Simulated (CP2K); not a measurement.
# CH6OS2Si (SMILES OC([SiH3])(S)S) at MNDO

Aim: the vertical ionisation energy of CH6OS2Si at MNDO, from 2 runs. 

Program for the calculation: CP2K 2026.2.

3 further runs of the same task are left out: 2 that didn't finish, 1 set aside as unsound or not needed.

### 1 Starting point

The species is CH6OS2Si (11 atoms), meant as a singlet with charge 0. SMILES: `OC([SiH3])(S)S`. Geometry: a rough force-field guess. This is one conformer, not always the lowest.

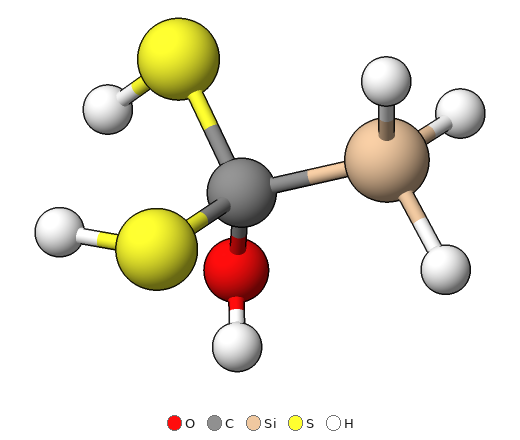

The structure, seen from a chosen angle (oxygen red, carbon grey, silicon light orange, sulfur yellow, hydrogen white).

### 2 The energy at MNDO

Contents of job.inp:

```
&force_eval
   method QS
   &dft
      &qs
         method MNDO
         eps_default 1.0E-10
         &se
            &coulomb
               cutoff [angstrom] 50
               rc_range [angstrom] 0
            &end coulomb
            &exchange
               cutoff [angstrom] 50
               rc_range [angstrom] 0
            &end exchange
         &end se
      &end qs
      &poisson
         periodic NONE
         poisson_solver ANALYTIC
      &end poisson
      &scf
         scf_guess ATOMIC
         eps_scf 1.0E-07
         max_scf 150
         added_mos 8
         &diagonalization
            algorithm STANDARD
         &end diagonalization
         &mixing
            method DIRECT_P_MIXING
            alpha 0.4
         &end mixing
      &end scf
      &print
         &moments
            periodic F
            reference COM
            max_moment 1
         &end moments
         &mo ON
            energies T
            occupation_numbers T
            ndigits 6
            &each
               qs_scf 0
            &end each
            add_last NUMERIC
         &end mo
         &hirshfeld OFF
         &end hirshfeld
      &end print
   &end dft
   &subsys
      &cell
         abc 18.9 20 20.6
         periodic NONE
      &end cell
      &coord
         UNIT bohr
         O     -1.8596795     2.2364909     0.2881832
         C     -0.2258223     0.3575362    -0.3919292
         Si     0.3367492    -2.1382251     2.0545102
         S      2.9415477     1.8766870    -1.1385600
         S     -1.3895156    -1.2383375    -3.2448487
         H     -0.9660280     3.5400239     1.2627150
         H      2.3682048    -4.0347542     1.2759431
         H     -1.8772539    -3.4990169     2.7654252
         H      1.3471858    -0.9170841     4.5357206
         H      2.0318335     2.8909030    -3.2663916
         H     -2.5836336     0.8178735    -4.1020285
      &end coord
      &topology
         &center_coordinates
         &end center_coordinates
      &end topology
   &end subsys
&end force_eval

&global
   project job
   run_type ENERGY
   print_level MEDIUM
&end global
```

Started as:

```console
$ OMP_NUM_THREADS=1 cp2k.psmp -i job.inp -o job.out
```

Output, shortened:

```text
CP2K| version string:                                       CP2K version 2026.2
[...]
 GLOBAL| Method name                                                        CP2K
[...]
 GLOBAL| Run type                                                         ENERGY
[...]
                             - Atoms:                                         11
[...]
                             - Spherical basis functions:                     26
[...]
 Number of electrons:                                                         32
[...]
     1 P_Mix/Diag. 0.40E+00    0.0     0.76060511       -33.4397808586 -3.34E+01
[...]
    25 DIIS/Diag.  0.49E-07    0.0     0.00000008       -39.6689803872 -6.39E-14
  *** SCF run converged in    25 steps ***
  Core-core repulsion energy [eV]:                           2357.42900904694443
  Core Hamiltonian energy [eV]:                             -1713.61264959157688
  Two-electron integral energy [eV]:                        -3446.52842393809578
  Electronic energy [eV]:                                   -3436.87686156062455
  Total energy [eV]:                                        -1079.44785251368035
  Atomic reference energy [eV]:                              1078.67930941937425
  Heat of formation [kcal/mol]:                               -17.72302619131286
[...]
 SE_DIPOLE| Moment [Debye]          0.59027443      -1.08773073       0.06572083
 SE_DIPOLE| Derivative [a.u.]       0.00000000       0.00000000       0.00000000
 ENERGY| Total FORCE_EVAL ( QS ) energy [hartree]            -39.668980387177143
[...]
```

Wall time 0.9 s (1 thread of Intel Xeon 6975P-C (Granite Rapids), shared host); peak memory 0.19 GiB.

### 3 The doublet cation at the same level

Contents of molecule.inp:

```
&GLOBAL
    PROJECT_NAME molecule
    RUN_TYPE ENERGY
    PRINT_LEVEL MEDIUM
&END GLOBAL

&FORCE_EVAL
    METHOD QS
    &DFT
        CHARGE 1
        MULTIPLICITY 2
        UKS T
        # Quickstep
        &QS
            METHOD MNDO
            EPS_DEFAULT 1.0E-10
            &SE
                &COULOMB
                    CUTOFF [angstrom] 50
                    RC_RANGE [angstrom] 0
                &END COULOMB
                &EXCHANGE
                    CUTOFF [angstrom] 50
                    RC_RANGE [angstrom] 0
                &END EXCHANGE
            &END SE
        &END QS
        # no periodic images
        &POISSON
            PERIODIC NONE
            POISSON_SOLVER ANALYTIC
        &END POISSON
        &SCF
            SCF_GUESS ATOMIC
            EPS_SCF 1.0E-07
            MAX_SCF 40
            &OT ON
                MINIMIZER CG
                PRECONDITIONER FULL_SINGLE_INVERSE
            &END OT
            &OUTER_SCF
                EPS_SCF 1.0E-07
                MAX_SCF 10
            &END OUTER_SCF
        &END SCF
        # extra output
        &PRINT
            &MOMENTS
                PERIODIC F
                REFERENCE COM
                MAX_MOMENT 1
            &END MOMENTS
            &MO_CUBES
                NLUMO 3
                NHOMO -1
                WRITE_CUBE F
            &END MO_CUBES
            &HIRSHFELD OFF
            &END HIRSHFELD
        &END PRINT
    &END DFT
    # atoms, cell and kinds
    &SUBSYS
        # box in angstrom
        &CELL
            ABC [angstrom] 18.9 20 20.6
            PERIODIC NONE
        &END CELL
        &COORD
            UNIT bohr
            O     -1.8596795     2.2364909     0.2881832
            C     -0.2258223     0.3575362    -0.3919292
            Si     0.3367492    -2.1382251     2.0545102
            S      2.9415477     1.8766870    -1.1385600
            S     -1.3895156    -1.2383375    -3.2448487
            H     -0.9660280     3.5400239     1.2627150
            H      2.3682048    -4.0347542     1.2759431
            H     -1.8772539    -3.4990169     2.7654252
            H      1.3471858    -0.9170841     4.5357206
            H      2.0318335     2.8909030    -3.2663916
            H     -2.5836336     0.8178735    -4.1020285
        &END COORD
        &TOPOLOGY
            &CENTER_COORDINATES
            &END CENTER_COORDINATES
        &END TOPOLOGY
    &END SUBSYS
&END FORCE_EVAL
```

Started as:

```console
$ OMP_NUM_THREADS=1 cp2k.psmp -i molecule.inp -o molecule.out
```

Output, shortened:

```text
CP2K| version string:                                       CP2K version 2026.2
[...]
 GLOBAL| Method name                                                        CP2K
[...]
 GLOBAL| Run type                                                         ENERGY
[...]
                             - Atoms:                                         11
[...]
                             - Spherical basis functions:                     26
[...]
 Number of electrons:                                                         16
[...]
     1 OT CG       0.80E-01    0.0     0.15191010       -33.9113688247 -3.39E+01
[...]
    38 OT CG       0.48E+00    0.0     0.00000009       -39.3205732255 -2.70E-12
  *** SCF run converged in    38 steps ***
  Core-core repulsion energy [eV]:                           2357.42900904694443
  Core Hamiltonian energy [eV]:                             -1665.74166626099623
  Two-electron integral energy [eV]:                        -3523.30910857140452
  Electronic energy [eV]:                                   -3427.39622054669826
  Total energy [eV]:                                        -1069.96721149975406
  Atomic reference energy [eV]:                              1078.67930941937425
  Heat of formation [kcal/mol]:                               200.90576670931597
[...]
 SE_DIPOLE| Moment [Debye]          2.07691642      -0.03485005       3.69117307
 SE_DIPOLE| Derivative [a.u.]       0.00000000       0.00000000       0.00000000
 *** WARNING in qs_scf_post_se.F:140 :: Printing of MO cube files not ***
 *** implemented for Semi-Empirical method.                           ***
 ENERGY| Total FORCE_EVAL ( QS ) energy [hartree]            -39.320573225531007
[...]
```

It took 2.3 s on 1 thread of Intel Xeon 6975P-C (Granite Rapids), shared host; peak memory 0.18 GiB.

### 4 What came out

At MNDO:

| quantity | value |
| --- | --- |
| singlet CH6OS2Si: total energy | -39.66898 Eh |
| singlet CH6OS2Si: dipole moment | 1.24 D |
| singlet CH6OS2Si: HOMO energy | -9.88 eV |
| singlet CH6OS2Si: LUMO energy | 0.55 eV |
| singlet CH6OS2Si: HOMO–LUMO gap | 10.42 eV |
| singlet CH6OS2Si: heat of formation | -17.7 kcal/mol |
| doublet cation: total energy | -39.32057 Eh |
| doublet cation: heat of formation | 200.9 kcal/mol |
| vertical ionisation energy (to the doublet cation) | 9.481 eV |

**Reading.** The vertical ionisation energy comes to 9.48 eV (915 kJ/mol).
